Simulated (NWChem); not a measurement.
**Run report: GePH$_{3}$Cl (charge −1), energy and gradient calculation**

System: GePH$_{3}$Cl, charge −1, SMILES [PH2][GeH-][Cl].
Method: PBE0/def2-SVP, RKS (NWChem 7.3.0).

The geometry comes from this level: GFN2-xTB.

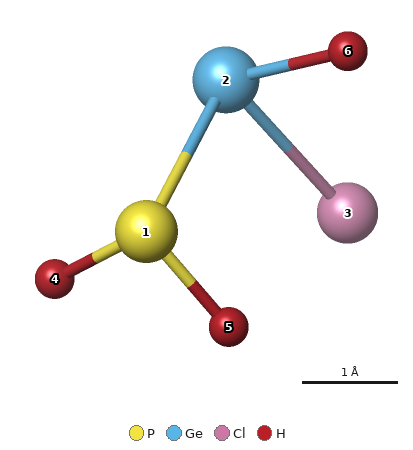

Fig. 1: The structure (ball-and-stick view, seen at a tilt; atoms are numbered from 1 in the order of the input). Sticks mark near contacts. Bond lengths as drawn: Cl–Ge 2.30 Å, Ge–H 1.70 Å, Ge–P 2.42 Å and H–P 1.37 to 1.38 Å.

Summary

```json
{"quantity": "outcome", "value": "converged"}
{"quantity": "total energy", "value": "−2879.386544 hartree"}
{"quantity": "basis functions", "value": "83"}
{"quantity": "largest force", "value": "1.582 eV/Å"}
{"quantity": "hardware", "value": "1 thread of AMD EPYC (Zen 4), 16 GiB of memory available, shared host"}
{"quantity": "wall time", "value": "20 s"}
{"quantity": "peak memory", "value": "0.13 GiB"}
```

Input file
```
echo
start clgeh3p
memory total 2200 mb
charge -1

geometry units angstrom noautosym nocenter noautoz
  load clgeh3p.xyz
end

basis spherical bse
  * library def2-SVP
end

dft
  xc pbe0
  grid xfine
  convergence energy 1e-08
  iterations 100
  mulliken
  noprint "final vectors analysis"
end

task dft gradient
```

File clgeh3p.xyz
```
6

P     -0.279080     0.005500    -1.357530
Ge     0.680280    -0.990620     0.633140
Cl    -0.210770     0.402310     2.235800
H     -1.514720    -0.585650    -1.170460
H     -0.701340     1.154480    -0.741550
H      2.025620     0.013980     0.400600
```

Launched with:
```bash
nwchem clgeh3p.nw > clgeh3p.out
```

The program's output
```
============================== echo of input deck ==============================
echo
start clgeh3p
memory total 2200 mb
charge -1

geometry units angstrom noautosym nocenter noautoz
  load clgeh3p.xyz
end

basis spherical bse
  * library def2-SVP
end

dft
  xc pbe0
  grid xfine
  convergence energy 1e-08
  iterations 100
  mulliken
  noprint "final vectors analysis"
end

task dft gradient
================================================================================

             Northwest Computational Chemistry Package (NWChem) 7.3.0
             --------------------------------------------------------

           Job information
           ---------------

    nwchem branch   = 7.3.0
    use scalapack   = T
    input           = clgeh3p.nw
    prefix          = clgeh3p.
    data base       = ./clgeh3p.db
    status          = startup
    nproc           =        1

           Memory information
           ------------------

    heap     =     72089598 doubles =      550.0 Mbytes
    stack    =     72089595 doubles =      550.0 Mbytes
    global   =    144179200 doubles =     1100.0 Mbytes (distinct from heap & stack)
    total    =    288358393 doubles =     2200.0 Mbytes
    verify   = yes
    hardfail = no

           Directory information
           ---------------------

  0 permanent = .
  0 scratch   = .

                                NWChem Input Module
                                -------------------

 Scaling coordinates for geometry "geometry" by  1.889725989
 (inverse scale =  0.529177249)

                             Geometry "geometry" -> ""
                             -------------------------

 Output coordinates in angstroms (scale by  1.889725989 to convert to a.u.)

  No.       Tag          Charge          X              Y              Z
 ---- ---------------- ---------- -------------- -------------- --------------
    1 P                   15.0000    -0.27908000     0.00550000    -1.35753000
    2 Ge                  32.0000     0.68028000    -0.99062000     0.63314000
    3 Cl                  17.0000    -0.21077000     0.40231000     2.23580000
    4 H                    1.0000    -1.51472000    -0.58565000    -1.17046000
    5 H                    1.0000    -0.70134000     1.15448000    -0.74155000
    6 H                    1.0000     2.02562000     0.01398000     0.40060000

      Atomic Mass
      -----------

      P                 30.973760
      Ge                73.921900
      Cl                34.968850
      H                  1.007825

 Effective nuclear repulsion energy (a.u.)     312.0539478995

            Nuclear Dipole moment (a.u.)
            ----------------------------
        X                 Y               Z
 ---------------- ---------------- ----------------
    26.0956608133   -45.7224116225    68.7760482311

            XYZ format geometry
            -------------------
     6
 geometry
 P                    -0.27908000     0.00550000    -1.35753000
 Ge                    0.68028000    -0.99062000     0.63314000
 Cl                   -0.21077000     0.40231000     2.23580000
 H                    -1.51472000    -0.58565000    -1.17046000
 H                    -0.70134000     1.15448000    -0.74155000
 H                     2.02562000     0.01398000     0.40060000

 ==============================================================================
                                internuclear distances
 ------------------------------------------------------------------------------
       center one      |      center two      | atomic units |  angstroms
 ------------------------------------------------------------------------------
    2 Ge               |   1 P                |     4.58055  |     2.42392
    3 Cl               |   2 Ge               |     4.35160  |     2.30277
    4 H                |   1 P                |     2.61251  |     1.38248
    5 H                |   1 P                |     2.58961  |     1.37036
 ------------------------------------------------------------------------------
                         number of included internuclear distances:          4
 ==============================================================================

 ==============================================================================
                                 internuclear angles
 ------------------------------------------------------------------------------
        center 1       |       center 2       |       center 3       |  degrees
 ------------------------------------------------------------------------------
    2 Ge               |   1 P                |   4 H                |    93.84
    2 Ge               |   1 P                |   5 H                |    95.59
    4 H                |   1 P                |   5 H                |    91.28
    1 P                |   2 Ge               |   3 Cl               |    99.78
 ------------------------------------------------------------------------------
                            number of included internuclear angles:          4
 ==============================================================================

 Summary of "ao basis" -> "" (spherical)
 ------------------------------------------------------------------------------
       Tag                 Description            Shells   Functions and Types
 ---------------- ------------------------------  ------  ---------------------
 *                          def2-SVP                  on all atoms

                                 NWChem DFT Module
                                 -----------------

                      Basis "ao basis" -> "ao basis" (spherical)
                      -----
  [basis functions not shown]

 Summary of "ao basis" -> "ao basis" (spherical)
 ------------------------------------------------------------------------------
       Tag                 Description            Shells   Functions and Types
 ---------------- ------------------------------  ------  ---------------------
 P                          def2-SVP                 8       18   4s3p1d
 Ge                         def2-SVP                12       32   5s4p3d
 Cl                         def2-SVP                 8       18   4s3p1d
 H                          def2-SVP                 3        5   2s1p

 Summary of "ao basis" -> "ao basis" (spherical)
 ------------------------------------------------------------------------------
       Tag                 Description            Shells   Functions and Types
 ---------------- ------------------------------  ------  ---------------------
 P                          def2-SVP                 8       18   4s3p1d
 Ge                         def2-SVP                12       32   5s4p3d
 Cl                         def2-SVP                 8       18   4s3p1d
 H                          def2-SVP                 3        5   2s1p

  Caching 1-el integrals
  itol2e modified to match energy
  convergence criterion.
  tol_rho modified to match energy
  convergence criterion.

            General Information
            -------------------
          SCF calculation type: DFT
          Wavefunction type:  closed shell.
          No. of atoms     :     6
          No. of electrons :    68
           Alpha electrons :    34
            Beta electrons :    34
          Charge           :    -1
          Spin multiplicity:     1
          Use of symmetry is: off; symmetry adaption is: off
          Maximum number of iterations: 100
          AO basis - number of functions:    83
                     number of shells:    37
          Convergence on energy requested:  1.00D-08
          Convergence on density requested:  1.00D-05
          Convergence on gradient requested:  5.00D-04

              XC Information
              --------------
                         PBE0 Method XC Functional
                     Hartree-Fock (Exact) Exchange  0.250
          PerdewBurkeErnzerhof Exchange Functional  0.750
            Perdew 1991 LDA Correlation Functional  1.000 local
           PerdewBurkeErnz. Correlation Functional  1.000 non-local

             Grid Information
             ----------------
          Grid used for XC integration:  xfine
          Radial quadrature: Mura-Knowles
          Angular quadrature: Lebedev.
          Tag              B.-S. Rad. Rad. Pts. Rad. Cut. Ang. Pts.
          ---              ---------- --------- --------- ---------
          P                   1.00      125          10.0      1454
          Ge                  1.25      160          10.0      1454
          Cl                  1.00      125          11.0      1454
          H                   0.35      100          11.0      1202
          Grid pruning is: on
          Number of quadrature shells:   710
          Spatial weights used:  Erf1

          Convergence Information
          -----------------------
          Convergence aids based upon iterative change in
          total energy or number of iterations.
          Levelshifting, if invoked, occurs when the
          HOMO/LUMO gap drops below (HL_TOL):  1.00D-02
          DIIS, if invoked, will attempt to extrapolate
          using up to (NFOCK): 10 stored Fock matrices.

                    Damping( 0%)  Levelshifting(0.5)       DIIS
                  --------------- ------------------- ---------------
          dE  on:    start            ASAP                start
          dE off:    2 iters        100 iters           100 iters

      Screening Tolerance Information
      -------------------------------
          Density screening/tol_rho:  1.00D-11
          AO Gaussian exp screening on grid/accAOfunc:  18
          CD Gaussian exp screening on grid/accCDfunc:  20
          XC Gaussian exp screening on grid/accXCfunc:  20
          Schwarz screening/accCoul:  1.00D-09

      Superposition of Atomic Density Guess
      -------------------------------------

 Sum of atomic energies:       -2876.40250692

 Renormalizing density from      67.00 to     68

      Non-variational initial energy
      ------------------------------

 Total energy =   -2902.633442
 1-e energy   =   -4694.597119
 2-e energy   =    1479.909729
 HOMO         =       0.081281
 LUMO         =       0.308216

   Time after variat. SCF:      0.4

     ---------------------------------------------
      Total Density - Mulliken Population Analysis
     ---------------------------------------------

    Atom       Charge   Shell Charges
 -----------   ------   -------------------------------------------------------
    1 P   15    15.32   2.00  1.99  1.04  0.72  5.92  1.28  2.33  0.05
    2 Ge  32    31.47   2.00  2.00  1.99  0.95  0.81  6.00  5.94  0.59  1.16  7.70  2.17  0.17
    3 Cl  17    17.64   2.00  1.99  1.13  0.84  5.93  1.98  3.78  0.01
    4 H    1     1.08   0.69  0.36  0.02
    5 H    1     1.05   0.68  0.35  0.02
    6 H    1     1.43   0.71  0.71  0.01
   Time prior to 1st pass:      0.4

 Grid_pts file          = ./clgeh3p.gridpts.0
 Record size in doubles =  12289        No. of grid_pts per rec  =   3070
 Max. records in memory =    371        Max. recs in file   = *********

           Memory utilization after 1st SCF pass:
           Heap Space remaining (MW):       33.97            33971134
          Stack Space remaining (MW):       72.09            72088996

   convergence    iter        energy       DeltaE   RMS-Dens  Diis-err    time
 ---------------- ----- ----------------- --------- --------- ---------  ------
 d= 0,ls=0.0,diis     1  -2879.1174330506 -3.19D+03  3.45D-02  4.47D+00     2.1
 d= 0,ls=0.0,diis     2  -2879.0792193067  3.82D-02  1.79D-02  4.44D+00     3.5
 d= 0,ls=0.0,diis     3  -2879.3806912400 -3.01D-01  3.09D-03  3.71D-02     5.1
 d= 0,ls=0.0,diis     4  -2879.3861976032 -5.51D-03  6.36D-04  2.09D-03     6.7
 d= 0,ls=0.0,diis     5  -2879.3865356639 -3.38D-04  1.14D-04  4.01D-05     8.2
  Resetting Diis
 d= 0,ls=0.0,diis     6  -2879.3865431572 -7.49D-06  3.09D-05  2.18D-06     9.8
 d= 0,ls=0.0,diis     7  -2879.3865435571 -4.00D-07  1.46D-05  2.05D-07    11.3
 d= 0,ls=0.0,diis     8  -2879.3865435536  3.44D-09  7.53D-06  2.45D-07    12.9

         Total DFT energy =    -2879.386543553629
      One electron energy =    -4641.064324928937
           Coulomb energy =     1580.995749566449
    Exchange-Corr. energy =     -131.371916090656
 Nuclear repulsion energy =      312.053947899515

 Numeric. integr. density =       67.999999981338

     Total iterative time =     12.5s

     ---------------------------------------------
      Total Density - Mulliken Population Analysis
     ---------------------------------------------

    Atom       Charge   Shell Charges
 -----------   ------   -------------------------------------------------------
    1 P   15    15.23   2.00  1.98  1.17  0.58  5.93  1.49  1.99  0.08
    2 Ge  32    31.99   2.00  2.00  1.99  1.36  0.40  6.00  5.97  1.05  1.09  8.10  1.81  0.23
    3 Cl  17    17.48   2.00  1.99  1.22  0.76  5.93  2.11  3.46  0.01
    4 H    1     1.06   0.74  0.30  0.02
    5 H    1     1.03   0.74  0.28  0.02
    6 H    1     1.20   0.67  0.52  0.01

     -------------------------------------------
      Total Density - Lowdin Population Analysis
     -------------------------------------------

    Atom       Charge   Shell Charges
 -----------   ------   -------------------------------------------------------
    1 P   15    15.04   2.00  1.95  0.88  0.59  5.81  1.56  2.13  0.11
    2 Ge  32    32.36   2.00  2.00  1.96  1.05  0.63  5.99  5.81  1.20  1.44  7.80  2.04  0.44
    3 Cl  17    17.28   2.00  1.96  1.04  0.84  5.82  2.27  3.34  0.01
    4 H    1     1.09   0.66  0.38  0.05
    5 H    1     1.08   0.65  0.37  0.06
    6 H    1     1.15   0.61  0.52  0.02

 center of mass
 --------------
 x =   0.45073052 y =  -0.77238588 z =   1.07673476

 moments of inertia (a.u.)
 ------------------
         975.774067023249         138.529133220921         -38.585260278718
         138.529133220921         907.813782222333         -64.169280852160
         -38.585260278718         -64.169280852160         332.146950878724

     Multipole analysis of the density
     ---------------------------------

     L   x y z        total         alpha         beta         nuclear
     -   - - -        -----         -----         ----         -------
     0   0 0 0     -1.000000    -34.000000    -34.000000     67.000000

     1   1 0 0     -0.636564    -13.366113    -13.366113     26.095661
     1   0 1 0      0.459205     23.090808     23.090808    -45.722412
     1   0 0 1     -1.067823    -34.921936    -34.921936     68.776048

     2   2 0 0    -39.120673    -61.737947    -61.737947     84.355222
     2   1 1 0      1.125061     41.493308     41.493308    -81.861554
     2   1 0 1     -0.568355    -26.279883    -26.279883     51.991411
     2   0 2 0    -39.511266    -83.732074    -83.732074    127.952882
     2   0 1 1      0.317132      9.186605      9.186605    -18.056078
     2   0 0 2    -48.260728   -251.841096   -251.841096    455.421464

            General Information
            -------------------
          SCF calculation type: DFT
          Wavefunction type:  closed shell.
          No. of atoms     :     6
          No. of electrons :    68
           Alpha electrons :    34
            Beta electrons :    34
          Charge           :    -1
          Spin multiplicity:     1
          Use of symmetry is: off; symmetry adaption is: off
          Maximum number of iterations: 100
          AO basis - number of functions:    83
                     number of shells:    37
          Convergence on energy requested:  1.00D-08
          Convergence on density requested:  1.00D-05
          Convergence on gradient requested:  5.00D-04

              XC Information
              --------------
                         PBE0 Method XC Functional
                     Hartree-Fock (Exact) Exchange  0.250
          PerdewBurkeErnzerhof Exchange Functional  0.750
            Perdew 1991 LDA Correlation Functional  1.000 local
           PerdewBurkeErnz. Correlation Functional  1.000 non-local

             Grid Information
             ----------------
          Grid used for XC integration:  xfine
          Radial quadrature: Mura-Knowles
          Angular quadrature: Lebedev.
          Tag              B.-S. Rad. Rad. Pts. Rad. Cut. Ang. Pts.
          ---              ---------- --------- --------- ---------
          P                   1.00      125          10.0      1454
          Ge                  1.25      160          10.0      1454
          Cl                  1.00      125          11.0      1454
          H                   0.35      100          11.0      1202
          Grid pruning is: on
          Number of quadrature shells:   710
          Spatial weights used:  Erf1

          Convergence Information
          -----------------------
          Convergence aids based upon iterative change in
          total energy or number of iterations.
          Levelshifting, if invoked, occurs when the
          HOMO/LUMO gap drops below (HL_TOL):  1.00D-02
          DIIS, if invoked, will attempt to extrapolate
          using up to (NFOCK): 10 stored Fock matrices.

                    Damping( 0%)  Levelshifting(0.5)       DIIS
                  --------------- ------------------- ---------------
          dE  on:    start            ASAP                start
          dE off:    2 iters        100 iters           100 iters

      Screening Tolerance Information
      -------------------------------
          Density screening/tol_rho:  1.00D-11
          AO Gaussian exp screening on grid/accAOfunc:  18
          CD Gaussian exp screening on grid/accCDfunc:  20
          XC Gaussian exp screening on grid/accXCfunc:  20
          Schwarz screening/accCoul:  1.00D-09

                            NWChem DFT Gradient Module
                            --------------------------

  charge          =  -1.00
  wavefunction    = closed shell

                         DFT ENERGY GRADIENTS

    atom               coordinates                        gradient
                 x          y          z           x          y          z
   1 P      -0.527385   0.010393  -2.565360   -0.023654   0.013656   0.014146
   2 Ge      1.285543  -1.872000   1.196461   -0.020430  -0.006891   0.004421
   3 Cl     -0.398298   0.760256   4.225049    0.004528  -0.003193  -0.004725
   4 H      -2.862406  -1.106718  -2.211849    0.021745   0.010187  -0.000283
   5 H      -1.325340   2.181651  -1.401326    0.006540  -0.024947  -0.011184
   6 H       3.827867   0.026418   0.757024    0.011270   0.011188  -0.002376

                 ----------------------------------------
                 |  Time  |  1-e(secs)   |  2-e(secs)   |
                 ----------------------------------------
                 |  CPU   |       0.00   |       4.27   |
                 ----------------------------------------
                 |  WALL  |       0.00   |       4.27   |
                 ----------------------------------------

 Task  times  cpu:       18.7s     wall:       18.7s
 Total times  cpu:       18.8s     wall:       18.8s
```
